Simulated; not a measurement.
## CH₄FOSi: geometry relaxation (part 1 of 2)

The run: geometry relaxation of CH₄FOSi, multiplicity 2, SMILES [CH2][SiH](O)F. Method and program: HF/STO-3G, UHF.

The geometry comes from this level: PBE0-D4/def2-TZVP. Figures and captions count atoms from 1; the log counts them from 0 in places.

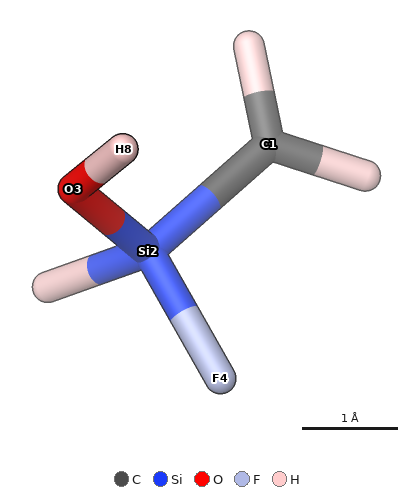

Figure 1. The starting structure (stick view, seen at a tilt; atoms are numbered from 1 in the order of the input). Bond lengths as drawn: C–H 1.09 Å, C–Si 1.83 Å, F–Si 1.60 Å, H–O 0.96 Å, H–Si 1.48 Å and O–Si 1.63 Å.

## Input file
```yaml
crystal:
  periodic: [false, false, false]
  atoms:
    - {symbol: C, position_ang: [-1.137900, 0.500400, 0.212700]}
    - {symbol: Si, position_ang: [0.368300, -0.275300, -0.483200]}
    - {symbol: O, position_ang: [1.355200, -0.875000, 0.671700]}
    - {symbol: F, position_ang: [1.114500, 0.855100, -1.332300]}
    - {symbol: H, position_ang: [-1.496300, 1.474500, -0.105100]}
    - {symbol: H, position_ang: [-1.767700, -0.003400, 0.939800]}
    - {symbol: H, position_ang: [0.102300, -1.410300, -1.389200]}
    - {symbol: H, position_ang: [1.553900, -0.323300, 1.429800]}
basis:
  gaussian: {orbitals: STO-3G}
magnetization: {spin_polarized: true, initial_magnetization: 1}
hamiltonian: {xc: hf}
relax: {f_tol: 0.002}
output: {orbitals: {seedname: orbitals}}
```

Machine: 1 thread of Arm Neoverse V2, 112 GiB of memory available, shared host.

Run as:
```bash
dft run input.yaml --threads 1 --pin off --max-ram 3480MiB --events-out events.jsonl --progress --plain --runs-dir runs
```

## What the program printed
```
The last accepted step is kept in runs//last_step.txt (removed where the run ends without a failure and the disk answers)
Functional definition: HF
  name "HF"
  exchange = exact_x
  correlation = 0
397 factors; integrals over basis functions are off by at most 1.2e-5 eV
mean field evaluation 1: about -13526.9758 eV, gradient 1.8e1 eV
mean field evaluation 2: about -13527.0400 eV, gradient 1.8e1 eV
mean field evaluation 4: about -13529.6037 eV, gradient 1.4e0 eV
mean field evaluation 8: about -13529.6332 eV, gradient 3.2e-5 eV
mean field -13529.63137739 eV, -497.2047824054 hartree, gradient 3.5e-5 eV, S^2 0.765716; 0 other end points of the search recorded, 0 dependent functions left out
the calculation of the forces begins
reference -13529.63137739 eV, -497.2047824054 hartree; 21, 20 occupied and 7, 8 virtual orbitals, 397 factors
relax step   1: F+E_penalty+E_count = -13529.63137739 eV  Δ(F+E_penalty+E_count) = +0.000e0 eV  max|allowed force component| = 1.644e0 eV/Å  Δτ_max = 0.0000 Å  (33 SCF iters, accepted)
these checks for a lower state are left out or cut short: starts, cluster_reference, orbital_swaps, neighbouring_geometries, increment
397 factors; integrals over basis functions are off by at most 1.2e-5 eV
mean field evaluation 16: about -13529.7271 eV, gradient 1.5e-4 eV
mean field -13529.72707425 eV, -497.2082992002 hartree, gradient 1.5e-5 eV, S^2 0.765636; 0 other end points of the search recorded, 0 dependent functions left out
[... from here on the field's lines of each further geometry are left out, up to the last ...]
relax step   2: F+E_penalty+E_count = -13529.72707425 eV  Δ(F+E_penalty+E_count) = -9.570e-2 eV  max|allowed force component| = 7.142e-1 eV/Å  Δτ_max = 0.0668 Å  (25 SCF iters, accepted)
relax step   3: F+E_penalty+E_count = -13529.75516736 eV  Δ(F+E_penalty+E_count) = -2.809e-2 eV  max|allowed force component| = 3.713e-1 eV/Å  Δτ_max = 0.0444 Å  (25 SCF iters, accepted)
relax step   4: F+E_penalty+E_count = -13529.76613153 eV  Δ(F+E_penalty+E_count) = -1.096e-2 eV  max|allowed force component| = 1.725e-1 eV/Å  Δτ_max = 0.0577 Å  (27 SCF iters, accepted)
relax step   5: F+E_penalty+E_count = -13529.76719918 eV  Δ(F+E_penalty+E_count) = -1.068e-3 eV  max|allowed force component| = 5.461e-2 eV/Å  Δτ_max = 0.0136 Å  (26 SCF iters, accepted)
relax step   6: F+E_penalty+E_count = -13529.76754920 eV  Δ(F+E_penalty+E_count) = -3.500e-4 eV  max|allowed force component| = 1.552e-1 eV/Å  Δτ_max = 0.0751 Å  (33 SCF iters, accepted)
relax step   7: F+E_penalty+E_count = -13529.76950801 eV  Δ(F+E_penalty+E_count) = -1.959e-3 eV  max|allowed force component| = 5.774e-2 eV/Å  Δτ_max = 0.0684 Å  (32 SCF iters, accepted)
relax step   8: F+E_penalty+E_count = -13529.75931555 eV  Δ(F+E_penalty+E_count) = +1.019e-2 eV  max|allowed force component| = 7.290e-1 eV/Å  Δτ_max = 0.1420 Å  (32 SCF iters, rejected (line search))
relax step   9: F+E_penalty+E_count = -13529.76997511 eV  Δ(F+E_penalty+E_count) = -4.671e-4 eV  max|allowed force component| = 8.984e-2 eV/Å  Δτ_max = 0.0517 Å  (26 SCF iters, accepted)
relax step  10: F+E_penalty+E_count = -13529.77062475 eV  Δ(F+E_penalty+E_count) = -6.496e-4 eV  max|allowed force component| = 9.959e-2 eV/Å  Δτ_max = 0.0321 Å  (25 SCF iters, accepted)
relax step  11: F+E_penalty+E_count = -13529.77103090 eV  Δ(F+E_penalty+E_count) = -4.062e-4 eV  max|allowed force component| = 1.542e-1 eV/Å  Δτ_max = 0.0480 Å  (25 SCF iters, accepted)
relax step  12: F+E_penalty+E_count = -13529.77151615 eV  Δ(F+E_penalty+E_count) = -4.852e-4 eV  max|allowed force component| = 1.112e-1 eV/Å  Δτ_max = 0.0250 Å  (25 SCF iters, accepted)
relax step  13: F+E_penalty+E_count = -13529.77225031 eV  Δ(F+E_penalty+E_count) = -7.342e-4 eV  max|allowed force component| = 7.225e-2 eV/Å  Δτ_max = 0.0585 Å  (24 SCF iters, accepted)
relax step  14: F+E_penalty+E_count = -13529.77238653 eV  Δ(F+E_penalty+E_count) = -1.362e-4 eV  max|allowed force component| = 1.977e-1 eV/Å  Δτ_max = 0.0828 Å  (32 SCF iters, accepted)
relax step  15: F+E_penalty+E_count = -13529.77297048 eV  Δ(F+E_penalty+E_count) = -5.840e-4 eV  max|allowed force component| = 8.051e-2 eV/Å  Δτ_max = 0.0073 Å  (28 SCF iters, accepted)
relax step  16: F+E_penalty+E_count = -13529.77329211 eV  Δ(F+E_penalty+E_count) = -3.216e-4 eV  max|allowed force component| = 2.008e-2 eV/Å  Δτ_max = 0.0302 Å  (25 SCF iters, accepted)
relax step  17: F+E_penalty+E_count = -13529.77356866 eV  Δ(F+E_penalty+E_count) = -2.766e-4 eV  max|allowed force component| = 2.982e-2 eV/Å  Δτ_max = 0.0504 Å  (25 SCF iters, accepted)
relax step  18: F+E_penalty+E_count = -13529.77345233 eV  Δ(F+E_penalty+E_count) = +1.163e-4 eV  max|allowed force component| = 1.261e-1 eV/Å  Δτ_max = 0.0621 Å  (25 SCF iters, rejected (line search))
relax step  19: F+E_penalty+E_count = -13529.77202700 eV  Δ(F+E_penalty+E_count) = +1.542e-3 eV  max|allowed force component| = 1.755e-1 eV/Å  Δτ_max = 0.0310 Å  (25 SCF iters, rejected (line search))
relax step  20: F+E_penalty+E_count = -13529.77368214 eV  Δ(F+E_penalty+E_count) = -1.135e-4 eV  max|allowed force component| = 6.806e-3 eV/Å  Δτ_max = 0.0155 Å  (26 SCF iters, accepted)
relax step  21: F+E_penalty+E_count = -13529.77380875 eV  Δ(F+E_penalty+E_count) = -1.266e-4 eV  max|allowed force component| = 2.494e-2 eV/Å  Δτ_max = 0.0407 Å  (25 SCF iters, accepted)
relax step  22: F+E_penalty+E_count = -13529.77383886 eV  Δ(F+E_penalty+E_count) = -3.011e-5 eV  max|allowed force component| = 5.145e-2 eV/Å  Δτ_max = 0.0329 Å  (25 SCF iters, accepted)
relax step  23: F+E_penalty+E_count = -13529.77388778 eV  Δ(F+E_penalty+E_count) = -4.891e-5 eV  max|allowed force component| = 2.585e-2 eV/Å  Δτ_max = 0.0043 Å  (27 SCF iters, accepted)
relax step  24: F+E_penalty+E_count = -13529.77391027 eV  Δ(F+E_penalty+E_count) = -2.249e-5 eV  max|allowed force component| = 1.647e-3 eV/Å  Δτ_max = 0.0060 Å  (27 SCF iters, accepted)
relax step  25: F+E_penalty+E_count = -13529.77392406 eV  Δ(F+E_penalty+E_count) = -1.379e-5 eV  max|allowed force component| = 4.533e-3 eV/Å  Δτ_max = 0.0147 Å  (26 SCF iters, accepted)
relax step  26: F+E_penalty+E_count = -13529.77392979 eV  Δ(F+E_penalty+E_count) = -5.734e-6 eV  max|allowed force component| = 9.316e-3 eV/Å  Δτ_max = 0.0196 Å  (26 SCF iters, accepted)
relax step  27: F+E_penalty+E_count = -13529.77393209 eV  Δ(F+E_penalty+E_count) = -2.297e-6 eV  max|allowed force component| = 2.770e-3 eV/Å  Δτ_max = 0.0021 Å  (27 SCF iters, accepted)
the calculation of the forces begins
reference -13529.77393246 eV, -497.2100212078 hartree; 21, 20 occupied and 7, 8 virtual orbitals, 397 factors
relax step  28: F+E_penalty+E_count = -13529.77393246 eV  Δ(F+E_penalty+E_count) = -3.743e-7 eV  max|allowed force component| = 6.724e-4 eV/Å  Δτ_max = 0.0015 Å  (28 SCF iters, accepted)
```

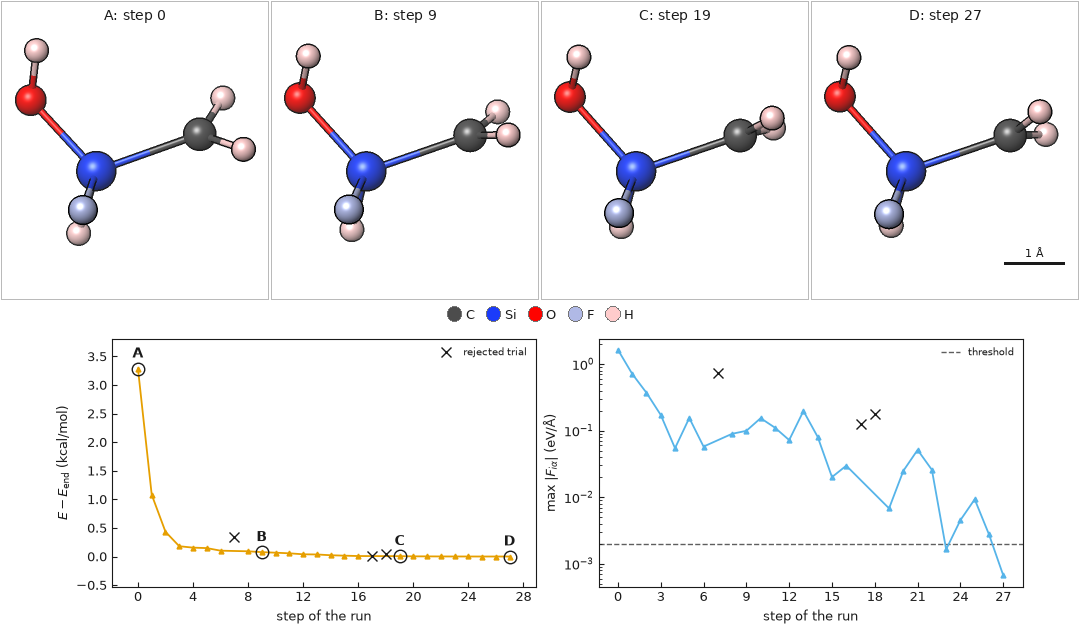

Figure 2. Frames of the relaxation (ball-and-stick view, seen at a tilt) above the curves, on which the letters mark them (the first geometry is step 0 here and step 1 in the log).

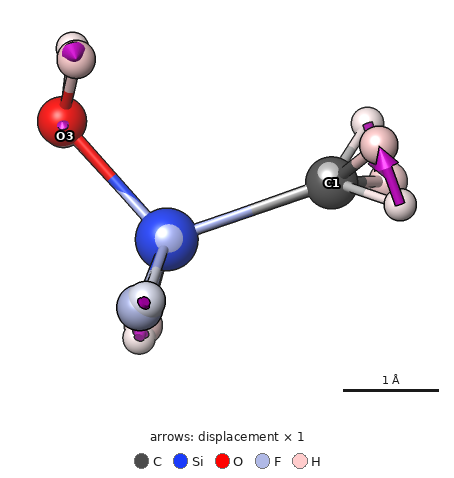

Figure 3. Start (faint) and end (solid) with the displacements as pink arrows, at true length (ball-and-stick view, seen at a tilt). The two geometries are laid on each other by the best rigid fit. Over 27 geometry steps the energy falls by 3.29 kcal/mol. Largest force component: 1.6 eV/Å at the start, 0.00067 eV/Å at the end. The line search rejected the trial steps at points 7, 17, 18 (counted from 0) and went back. The atom that moves furthest after the best rigid fit is H5 (0.67 Å). Largest moves by element: H 0.67 Å, F 0.13 Å, O 0.08 Å, Si 0.06 Å, C 0.05 Å. Among the contacts that change: Si2–H7 1.476 → 1.422 Å, Si2–O3 1.633 → 1.670 Å, O3–H8 0.958 → 0.984 Å, Si2–F4 1.599 → 1.612 Å. Among the angles that change: Si2–O3–H8 118.2° → 108.7°, O3–Si2–F4 110.7° → 107.5°, C1–Si2–H7 114.2° → 111.2°. (Atoms are counted from 1 in the order of the input.)

```
397 factors; integrals over basis functions are off by at most 1.3e-5 eV
mean field -13529.77393246 eV, -497.2100212078 hartree, gradient 1.3e-5 eV, S^2 0.765494; 1 other end points of the search recorded, 0 dependent functions left out
the calculation of the forces begins
reference -13529.77393246 eV, -497.2100212078 hartree; 21, 20 occupied and 7, 8 virtual orbitals, 397 factors
Total energy: -13529.77393246 eV, -497.2100212078 hartree
Atom 0 at    -1.164076     0.462650     0.197167 Å, force     0.000099     0.000005     0.000049 eV/Å
Atom 1 at     0.346940    -0.332008    -0.476013 Å, force    -0.000672     0.000020    -0.000055 eV/Å
Atom 2 at     1.402150    -0.814577     0.724454 Å, force     0.000414    -0.000463     0.000228 eV/Å
Atom 3 at     1.121269     0.735229    -1.403409 Å, force     0.000190     0.000059    -0.000009 eV/Å
Atom 4 at    -1.202891     1.503116     0.485530 Å, force    -0.000038    -0.000029     0.000021 eV/Å
Atom 5 at    -2.077122    -0.086036     0.374344 Å, force     0.000092     0.000050    -0.000050 eV/Å
Atom 6 at     0.025876    -1.494828    -1.228090 Å, force     0.000101     0.000046    -0.000014 eV/Å
Atom 7 at     1.640155    -0.030847     1.270217 Å, force    -0.000185     0.000312    -0.000171 eV/Å
Dipole moment:    -0.220463     0.132321     0.106668 e Å
```

## Trajectory as extended XYZ (Å, eV, eV/Å), 28 frames, from step=1 to step=28
```
8
Properties=species:S:1:pos:R:3:forces:R:3 step=1 energy=-13529.63138
C    -1.1379    0.5004    0.2127   -0.4036  -0.0445   0.1770
Si    0.3683   -0.2753   -0.4832   -0.7812  -0.8532  -1.1273
O     1.3552   -0.8750    0.6717    0.5127  -1.6436  -0.5511
F     1.1145    0.8551   -1.3323    0.4121   0.3538  -0.1837
H    -1.4963    1.4745   -0.1051    0.0811  -0.2266   0.0806
H    -1.7677   -0.0034    0.9398    0.1122   0.1653  -0.1733
H     0.1023   -1.4103   -1.3892    0.1127   1.0696   0.9771
H     1.5539   -0.3233    1.4298   -0.0459   1.1792   0.8007
8
Properties=species:S:1:pos:R:3:forces:R:3 step=2 energy=-13529.72707
C    -1.1445    0.4845    0.2050   -0.0272   0.0441   0.0169
Si    0.3737   -0.2755   -0.4929   -0.5925   0.2184  -0.1736
O     1.3593   -0.8941    0.6648    0.6464  -0.7142   0.4184
F     1.1494    0.8505   -1.3335    0.1925   0.1532  -0.0554
H    -1.4940    1.4613   -0.0964   -0.0075  -0.0042   0.0126
H    -1.7740   -0.0154    0.9270    0.0199  -0.0127  -0.0192
H     0.0705   -1.3702   -1.3463   -0.0185  -0.0399  -0.0512
H     1.5519   -0.2984    1.4166   -0.2131   0.3552  -0.1486
8
Properties=species:S:1:pos:R:3:forces:R:3 step=3 energy=-13529.75517
C    -1.1451    0.4824    0.2070    0.0581   0.0063  -0.0200
Si    0.3697   -0.2839   -0.4956   -0.2257   0.3175   0.0709
O     1.3642   -0.9092    0.6725    0.3310  -0.1948   0.3713
F     1.1686    0.8436   -1.3216    0.0619   0.0289   0.0058
H    -1.4879    1.4654   -0.0791   -0.0032   0.0271  -0.0051
H    -1.7794   -0.0258    0.9170   -0.0190  -0.0369   0.0216
H     0.0596   -1.3678   -1.3489   -0.0561  -0.1885  -0.1840
H     1.5427   -0.2619    1.3930   -0.1469   0.0404  -0.2605
8
Properties=species:S:1:pos:R:3:forces:R:3 step=4 energy=-13529.76613
C    -1.1432    0.4776    0.2118    0.0225   0.0191  -0.0135
Si    0.3661   -0.2925   -0.4961    0.0007   0.0471   0.0445
O     1.3643   -0.9188    0.6872    0.0137   0.1725   0.1429
F     1.1889    0.8343   -1.3055   -0.0367  -0.0391   0.0295
H    -1.4704    1.4717   -0.0553   -0.0082   0.0017   0.0139
H    -1.7904   -0.0420    0.9033    0.0061   0.0008  -0.0137
H     0.0444   -1.3718   -1.3611    0.0073  -0.0507  -0.0649
H     1.5326   -0.2158    1.3599   -0.0053  -0.1514  -0.1386
8
Properties=species:S:1:pos:R:3:forces:R:3 step=5 energy=-13529.76720
C    -1.1450    0.4798    0.2112   -0.0051  -0.0196   0.0000
Si    0.3626   -0.2957   -0.4934    0.0546   0.0274   0.0351
O     1.3626   -0.9180    0.6916   -0.0446   0.0383  -0.0056
F     1.1846    0.8308   -1.3020   -0.0020  -0.0005   0.0051
H    -1.4685    1.4773   -0.0476    0.0139   0.0030  -0.0014
H    -1.7981   -0.0433    0.8939   -0.0097  -0.0058   0.0022
H     0.0494   -1.3755   -1.3638   -0.0129  -0.0229  -0.0036
H     1.5447   -0.2128    1.3543    0.0058  -0.0199  -0.0319
8
Properties=species:S:1:pos:R:3:forces:R:3 step=6 energy=-13529.76755
C    -1.1505    0.4777    0.2100    0.1552  -0.0247  -0.0679
Si    0.3607   -0.2975   -0.4839    0.0098  -0.0032  -0.0557
O     1.3653   -0.9139    0.6985   -0.0418   0.0043  -0.0599
F     1.1709    0.8277   -1.3073    0.0176  -0.0266   0.0355
H    -1.4343    1.4949   -0.0041   -0.0326   0.1140  -0.0117
H    -1.8400   -0.0624    0.8346   -0.1370  -0.0922   0.1148
H     0.0455   -1.3864   -1.3414   -0.0102  -0.0245  -0.0217
H     1.5747   -0.1973    1.3378    0.0389   0.0529   0.0666
```

Cost: the run behind this (8 atoms in its input) needed 25 s on one thread of Arm Neoverse V2. The machine was shared with other jobs. The program was a development build.
